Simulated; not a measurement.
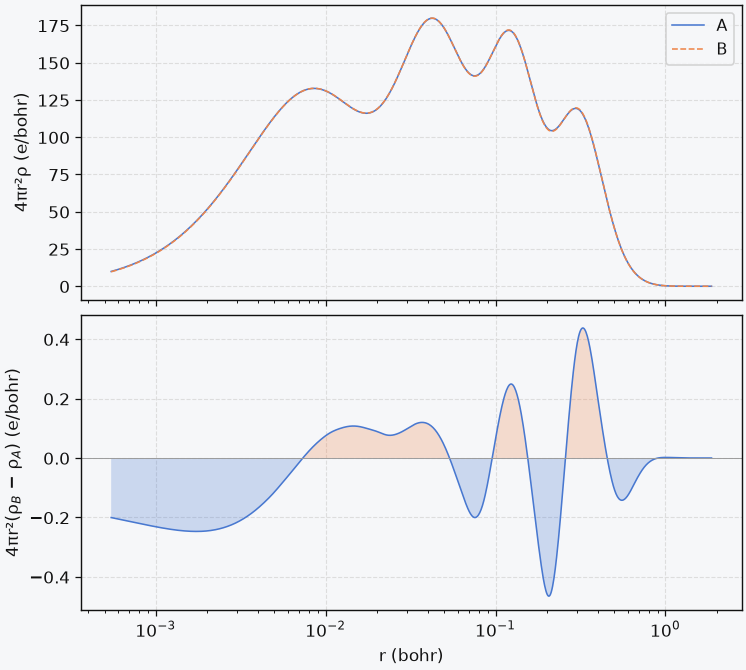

The U³¹⁺ ion in [Kr] 4d10 4f14 5s1 was computed by two methods: LDA (VWN5); exchange-only r2SCAN. Both runs are scalar-relativistic and spherical. Computed with the in-house radial solver.

The plot shows both radial densities and the radial density of run B less that of run A; on the logarithmic r axis, areas aren't charges.

A is LDA (VWN5) and B is exchange-only r2SCAN.

Question: How do the two densities differ?

Answer: B holds 0.064 electrons more than A where the difference is positive (most at r = 0.33 bohr) and as many fewer where it is negative (most at r = 0.21 bohr), out of 61 electrons.

Of two timed runs behind this, the shorter needed 0.12 s of wall time and the longer 0.16 s, on one thread (processor not recorded).
